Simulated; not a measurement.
# A breaking trace: O2, between Co (111) faces with pyramids, part 2 of 4

When does the contact break, and what does it conduct before?

DFT PBE, plane waves, PAW; relaxation of a junction, electrodes held but for their tips (the session's first sound run).

So far. Step 2 (Relaxing the junction, displacement 0 Å): The largest force component on a free atom ends at 0.005 eV/Å, under the limit of 0.05. The apex atoms end 4.87 Å apart, and their nearest bridge atoms lie at 1.86 Å (Co–O) and 1.86 Å (Co–O).

**3. The open system, displacement 0 Å**

This step: DFT PBE, plane waves, PAW; transmission of a junction between electrodes.

The cell is now read as a scatterer between two semi-infinite leads, named by two sites one period apart. The scattering states in its self-consistent potential are matched to the leads' states at each energy. A mesh across the current samples the surface zone of the faces.

Contents of input.yaml:

```yaml
crystal:
  lattice:
    - [7.4670476093, 0.0, 0.0]
    - [3.7335238047, 6.4666529209, 0.0]
    - [0.0, 0.0, 23.1459383153]
  atoms:
    - { symbol: Co, position: [0.722222222, 0.722222222, -2.0e-10], spin: 1.6 }
    - { symbol: Co, position: [0.722222222, 0.055555556, -2.0e-10], spin: 1.6 }
    - { symbol: Co, position: [0.722222222, 0.388888889, -2.0e-10], spin: 1.6 }
    - { symbol: Co, position: [0.055555556, 0.722222222, -2.0e-10], spin: 1.6 }
    - { symbol: Co, position: [0.055555556, 0.055555556, -2.0e-10], spin: 1.6 }
    - { symbol: Co, position: [0.055555556, 0.388888889, -2.0e-10], spin: 1.6 }
    - { symbol: Co, position: [0.388888889, 0.722222222, -2.0e-10], spin: 1.6 }
    - { symbol: Co, position: [0.388888889, 0.055555556, -2.0e-10], spin: 1.6 }
    - { symbol: Co, position: [0.388888889, 0.388888889, -2.0e-10], spin: 1.6 }
    - { symbol: Co, position: [0.833333333, 0.833333333, 0.0878025733], spin: 1.6 }
    - { symbol: Co, position: [0.833333333, 0.166666667, 0.0878025733], spin: 1.6 }
    - { symbol: Co, position: [0.833333333, 0.5, 0.0878025733], spin: 1.6 }
    - { symbol: Co, position: [0.166666667, 0.833333333, 0.0878025733], spin: 1.6 }
    - { symbol: Co, position: [0.166666667, 0.166666667, 0.0878025733], spin: 1.6 }
    - { symbol: Co, position: [0.166666667, 0.5, 0.0878025733], spin: 1.6 }
    - { symbol: Co, position: [0.5, 0.833333333, 0.0878025733], spin: 1.6 }
    - { symbol: Co, position: [0.5, 0.166666667, 0.0878025733], spin: 1.6 }
    - { symbol: Co, position: [0.5, 0.5, 0.0878025733], spin: 1.6 }
    - { symbol: Co, position: [0.944444444, 0.944444444, 0.1756051468], spin: 1.6 }
    - { symbol: Co, position: [0.944444444, 0.277777778, 0.1756051468], spin: 1.6 }
    - { symbol: Co, position: [0.944444444, 0.611111111, 0.1756051468], spin: 1.6 }
    - { symbol: Co, position: [0.277777778, 0.944444444, 0.1756051468], spin: 1.6 }
    - { symbol: Co, position: [0.277777778, 0.277777778, 0.1756051468], spin: 1.6 }
    - { symbol: Co, position: [0.277777778, 0.611111111, 0.1756051468], spin: 1.6 }
    - { symbol: Co, position: [0.611111111, 0.944444444, 0.1756051468], spin: 1.6 }
    - { symbol: Co, position: [0.611111111, 0.277777778, 0.1756051468], spin: 1.6 }
    - { symbol: Co, position: [0.611111111, 0.611111111, 0.1756051468], spin: 1.6 }
    - { symbol: Co, position: [0.3957130754, 0.3957431923, 0.2611536049], spin: 1.97 }
    - { symbol: Co, position: [0.7100417642, 0.3945898703, 0.25987907], spin: 1.99 }
    - { symbol: Co, position: [0.3945880369, 0.7100578295, 0.2598886556], spin: 1.99 }
    - { symbol: Co, position: [0.494498194, 0.4945899373, 0.3508540621], spin: 1.86 }
    - { symbol: O, position: [0.525646729, 0.5258152224, 0.4291819537], spin: 0.16 }
    - { symbol: O, position: [0.474353271, 0.4741847776, 0.4830154729], spin: 0.16 }
    - { symbol: Co, position: [0.505501806, 0.5054100627, 0.5613433645], spin: 1.86 }
    - { symbol: Co, position: [0.6042869246, 0.6042568077, 0.6510438217], spin: 1.97 }
    - { symbol: Co, position: [0.2899582358, 0.6054101297, 0.6523183565], spin: 1.99 }
    - { symbol: Co, position: [0.6054119631, 0.2899421705, 0.6523087709], spin: 1.99 }
    - { symbol: Co, position: [0.388888889, 0.388888889, 0.7365922798], spin: 1.6 }
    - { symbol: Co, position: [0.388888889, 0.722222222, 0.7365922798], spin: 1.6 }
    - { symbol: Co, position: [0.388888889, 0.055555556, 0.7365922798], spin: 1.6 }
    - { symbol: Co, position: [0.722222222, 0.388888889, 0.7365922798], spin: 1.6 }
    - { symbol: Co, position: [0.722222222, 0.722222222, 0.7365922798], spin: 1.6 }
    - { symbol: Co, position: [0.722222222, 0.055555556, 0.7365922798], spin: 1.6 }
    - { symbol: Co, position: [0.055555556, 0.388888889, 0.7365922798], spin: 1.6 }
    - { symbol: Co, position: [0.055555556, 0.722222222, 0.7365922798], spin: 1.6 }
    - { symbol: Co, position: [0.055555556, 0.055555556, 0.7365922798], spin: 1.6 }
    - { symbol: Co, position: [0.5, 0.5, 0.8243948533], spin: 1.6 }
    - { symbol: Co, position: [0.5, 0.833333333, 0.8243948533], spin: 1.6 }
    - { symbol: Co, position: [0.5, 0.166666667, 0.8243948533], spin: 1.6 }
    - { symbol: Co, position: [0.833333333, 0.5, 0.8243948533], spin: 1.6 }
    - { symbol: Co, position: [0.833333333, 0.833333333, 0.8243948533], spin: 1.6 }
    - { symbol: Co, position: [0.833333333, 0.166666667, 0.8243948533], spin: 1.6 }
    - { symbol: Co, position: [0.166666667, 0.5, 0.8243948533], spin: 1.6 }
    - { symbol: Co, position: [0.166666667, 0.833333333, 0.8243948533], spin: 1.6 }
    - { symbol: Co, position: [0.166666667, 0.166666667, 0.8243948533], spin: 1.6 }
    - { symbol: Co, position: [0.611111111, 0.611111111, 0.9121974268], spin: 1.6 }
    - { symbol: Co, position: [0.611111111, 0.944444444, 0.9121974268], spin: 1.6 }
    - { symbol: Co, position: [0.611111111, 0.277777778, 0.9121974268], spin: 1.6 }
    - { symbol: Co, position: [0.944444444, 0.611111111, 0.9121974268], spin: 1.6 }
    - { symbol: Co, position: [0.944444444, 0.944444444, 0.9121974268], spin: 1.6 }
    - { symbol: Co, position: [0.944444444, 0.277777778, 0.9121974268], spin: 1.6 }
    - { symbol: Co, position: [0.277777778, 0.611111111, 0.9121974268], spin: 1.6 }
    - { symbol: Co, position: [0.277777778, 0.944444444, 0.9121974268], spin: 1.6 }
    - { symbol: Co, position: [0.277777778, 0.277777778, 0.9121974268], spin: 1.6 }
magnetization:
  spin_polarized: true
kpoints:
  mp_grid: { grid: [4, 4, 1] }
scf:
  occupations: { method: fermi_dirac, width: 0.1 }
hamiltonian:
  xc: pbe
output:
  transmission:
    leads: [[55, 0]]
    e_range: [-0.42, 0.42]
    de: 0.035
    kmesh: [4, 4]
  write_potential: true
  write_density: true
  volumetric_format: npy
```

Launch:

```sh
dft run input.yaml --threads 16 --pin off --max-ram 61440MiB --backend cuda --events-out ev --progress --plain --runs-dir out
```

Numbers of over 12 decimals in the logs are rounded to 6 here.

Log:

```text
[...]
concurrent solve slots: 10 of 16 are kept, ahead of what memory takes: no pass of the eigensolver takes more rounds on 10
[...]
Crystal: 64 atoms, lattice volume = 1117.643 Å³
Basis set: ecut = 420 eV, 21845 PW (Γ)
Bands: 702, of which v1, the nominal top of the filled ones, is band 533 counted from 1 (532 counted from 0)
Symmetry: 2 space group operations
[...]
k-points: 10 of 16
[...]
Starting moments: Σ|m| = 102.34 μB on 64 of 64 sites
[...]
SCF iter   1: F=—  HF=-318923.388331 eV  |F-HF|=—  |Δ(HF+E_count)|=         —  Δρ=9.25e-2 (↑5.19e-2 ↓9.25e-2)  dr2=1.27e3  dr2_m=3.15e1  M=108.042 μB ∫|m|=111.714 μB  β_m=0.30  ethr=3.10e-3  ⟨swp⟩=7.6  Hψ=59479  notcnv=0  defer=935
[...]
SCF iter   6: F=—  HF=-318921.022617 eV  |F-HF|=—  |Δ(HF+E_count)|=    6.25e0  Δρ=2.95e-2 (↑2.95e-2 ↓2.87e-2)  dr2=1.92e1  dr2_m=6.78e0  M=109.114 μB ∫|m|=115.368 μB  β_m=0.32  ethr=3.10e-3  ⟨swp⟩=5.5  Hψ=25234  notcnv=0  defer=1765
[...]
SCF iter  43: F=—  HF=-318932.814108 eV  |F-HF|=—  |Δ(HF+E_count)|=   2.50e-9  Δρ=1.29e-6 (↑3.62e-7 ↓1.29e-6)  dr2=1.86e-7  dr2_m=4.50e-9  M=107.380 μB ∫|m|=116.644 μB  β_m=0.13  ethr=2.96e-12  ⟨swp⟩=1.9  Hψ=15599  notcnv=0  defer=1753  recentre
[...]
SCF iter  45: F=-318932.814108 eV  HF=-318932.814108 eV  |F-HF|=7.39e-9  |Δ(HF+E_count)|=  2.33e-10  Δρ=5.62e-7 (↑2.28e-7 ↓5.62e-7)  dr2=7.86e-9  dr2_m=6.99e-10  M=107.380 μB ∫|m|=116.644 μB  ethr=1.00e-12  ⟨swp⟩=16.0  Hψ=82162  notcnv=0
SCF 1 converged in 45 iterations: F = -318932.814108 eV  dr2 = 7.86e-9
[...]
SCF converged after 45 iterations
[...]
--- Transmission ---
  basis      : 421 plane waves across, 35 finite elements along
  points     : 10, standing for a mesh of 4 x 4
  on the GPU : 10 up, 10 down of these points
  filling    : by the input's occupations and mesh, since the crystals that have channels conduct as metals do. If one of these is a semiconductor, that mesh has misplaced its level
  energies   : 25 from -0.420000 to 0.420000 eV about the Fermi level, 0.035000 eV apart; the leads are filled to 0.000000 eV, and channels, transmission and decay are at 0.000000 eV
  crystal 0  : Co9, at the sites [55, 0], period 2.0323 Å, over 12.19 Å; its Hamiltonian steps by up to 22.3 meV
    offset         : up to 0.0000 Å between an atom of the period and one for which it stands
    filled         : 2.9 meV under the level at which it is neutral
    channels       : 5.812500e0 up, 1.275000e1 down
    conductance    : 1.5406e15 S/m² at 300 K; may be off by some 0.1 % by where its bands' edges are placed, 4.3 % from the k-mesh, 0.3 % from the distance to neutral
  junction   : crystal 0 to crystal 0, -0.32 to 20.79 Å
    transmission   : 2.759842e-1 up, 7.073211e-1 down
    conductance    : 8.9276e13 S/m² at 300 K (9.4106e13 on every other point, 8.9363e13 on every other energy)
    error estimate : 0.1 % from the energy spacing and 83.3 % from band edges of the leads and from resonances (wavevectors taken as independent; lower de), 15.8 % from the k-mesh, 217.3 % from the steps of its leads' Hamiltonians or their offsets (lay more layers), 0.9 % from the distance to neutral
    resistance     : 1.0541e-2 Ω µm² beyond half of each lead's own
```

Wall time 3.5 min (1 × NVIDIA GB200 with 16 threads of Arm Neoverse V2, shared host); peak memory 8.2 GiB.

This step gave:

| Property | Result |
| --- | --- |
| energy at zero smearing | -318931.5437 eV |
| total moment | 107.4 μB |
| absolute moment | 116.7 μB |
| transmission at the Fermi level, spin up | 0.2760 |
| transmission at the Fermi level, spin down | 0.7073 |
| channels at the energy nearest the Fermi level, spin up | 5.812 |
| channels at the energy nearest the Fermi level, spin down | 12.75 |
| potential step in the lower lead | 22.3 meV |
| conductance of the junction | 0.5564 G₀ |
| conductance of the bulk lead, a 3×3 cell, mean over the mesh | 9.601 G₀ |

Transmission against energy, zero at the Fermi level:

```tsv
energy (eV)	spin up	spin down
-0.420	1.47	0.599
-0.350	0.772	0.215
-0.280	0.487	0.197
-0.210	0.385	0.275
-0.175	0.368	0.371
-0.105	0.338	0.665
-0.035	0.294	0.689
0.000	0.276	0.707
0.035	0.259	1.00
0.105	0.226	1.35
0.175	0.194	1.51
0.210	0.180	1.51
0.280	0.159	1.36
0.350	0.144	1.18
0.420	0.136	0.841
```

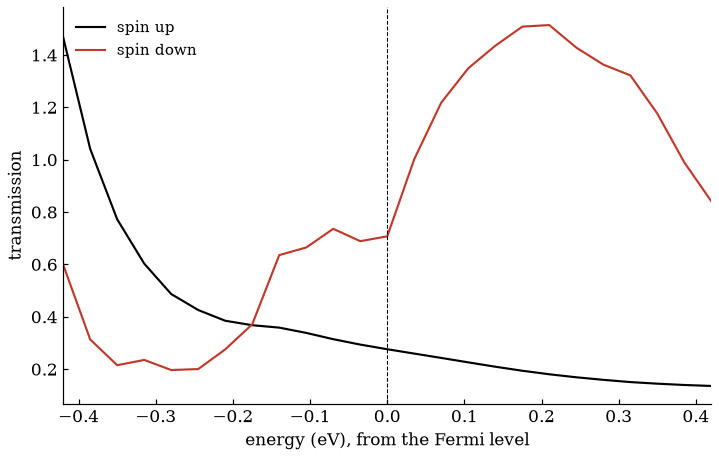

Transmission against energy.

The open channels of the lead by energy, zero at the Fermi level:

```tsv
energy (eV)	spin up	spin down
-0.420	4.94	10.1
-0.315	5.06	10.5
-0.245	5.81	11.2
-0.140	5.81	11.2
-0.035	5.81	12.8
0.000	5.81	12.8
0.035	5.81	14.1
0.140	5.81	14
0.245	5.81	14.2
0.315	5.81	13
0.420	6.56	13.2
```

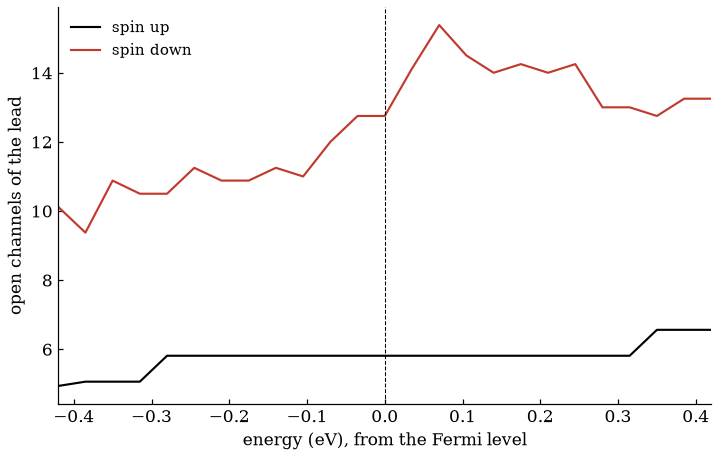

Open channels of the lead against energy.

The planar mean of the electrostatic potential energy, less the Fermi level oscillates, so the rows of the table below give means over windows of 2.1 Å about each position, cut where the curve ends. Its maxima inside the range that stand out by 2 % of the span (Å: eV): 1.0: -0.855, 3.0: -0.850, 5.2: 0.671, 7.4: 3.23, 9.3: 4.52, 10.6: 4.62, 11.7: 4.40, 13.9: 3.35, 15.9: 0.677, 17.9: -1.53, 20.1: -0.859, 22.1: -0.848. Its minima: 2.0: -20.7, 4.1: -20.6, 6.1: -4.08, 8.2: 1.77, 10.0: 3.84, 11.3: 3.85, 13.0: 1.68, 15.0: -4.09, 17.1: -20.6, 19.1: -20.7, 21.0: -19.9.

Table of planar mean of the electrostatic potential energy, less the Fermi level by z; means over each step:

```tsv
z (Å)	planar mean of the electrostatic potential energy, less the Fermi level (eV)
1.05	-11.1
3.15	-11.1
5.25	-5.07
7.35	1.70
9.45	3.88
11.55	3.99
13.65	1.96
15.75	-4.13
17.85	-11.1
19.95	-11.1
22.05	-10.7
```

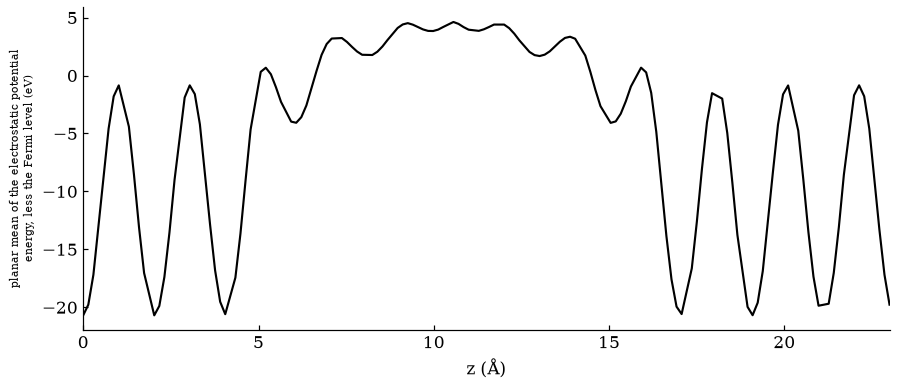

Planar mean of the electrostatic potential energy, less the Fermi level against z.

Site moment by element, in μB:

```tsv
element	atoms	mean	spread (r.m.s.)	least	largest
Co	62	1.78	0.08	1.72	1.99
O	2	0.17	0.00	0.17	0.17
```

The atoms farthest from the mean of their element:

```tsv
atom	x, y, z (Å)	site moment (μB)
Co36	4.43, 3.91, 15.10	1.99
Co29	6.78, 2.55, 6.02	1.99
Co37	5.60, 1.87, 15.10	1.99
Co30	5.60, 4.59, 6.02	1.99
Co28	4.43, 2.56, 6.04	1.97
Co35	6.77, 3.91, 15.07	1.97
Co31	5.54, 3.20, 8.12	1.87
Co34	5.66, 3.27, 12.99	1.87
```

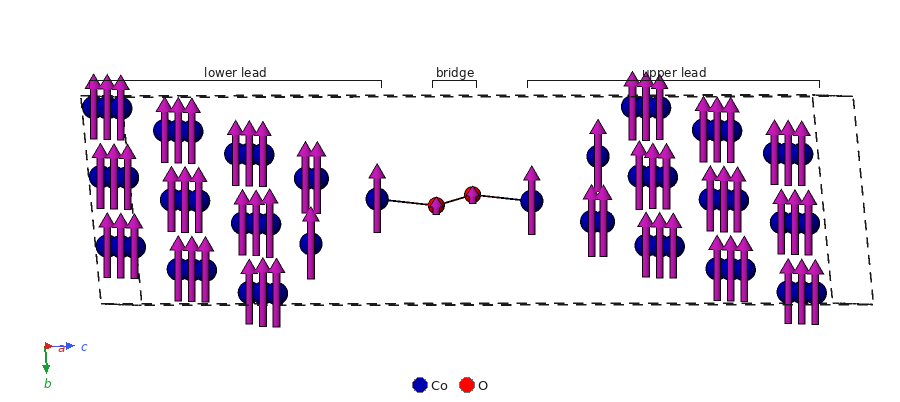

Site moment as arrows, the longest 1.99 μB. Up and down stand for the sign. Arrows give size and sign along the axis of quantisation, drawn up and down the page. Each arrow also spans its atom, so small moments look longer than they are.

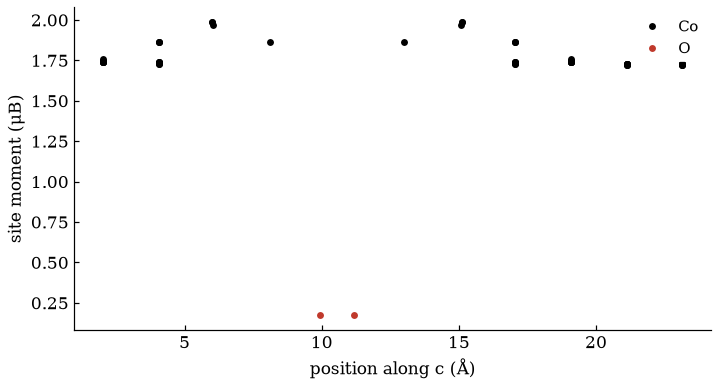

Site moment along the cell.

By hand: the program gives 8.9276 × 10^13 S/m² over the cell's cross-section of 48.29 Å² = 4.829 × 10^-19 m², so one cell conducts 4.311 × 10^-5 S. Divided by G0 = 2e²/h = 7.748 × 10^-5 S this is 0.556 G0, a resistance of 23.2 kΩ.

The conductance is 0.556 G₀. The lead's Hamiltonian steps by 22.3 meV, which the program lets pass, though it counts in the error estimate. The largest term of the program's error estimate is 217 %, from the steps of its leads' Hamiltonians or their offsets.

(Part 2 of 4 ends here.)

[Logs are printed without paths, hosts, clocks, repeated set-up lines and the standing remarks that a program may print on its own settings, such as how far it seeks lower states.]

[Hosts, paths, dates, database ids (printed as entryN), source tags and the programs' standing remarks are cut or masked in the printed files.]
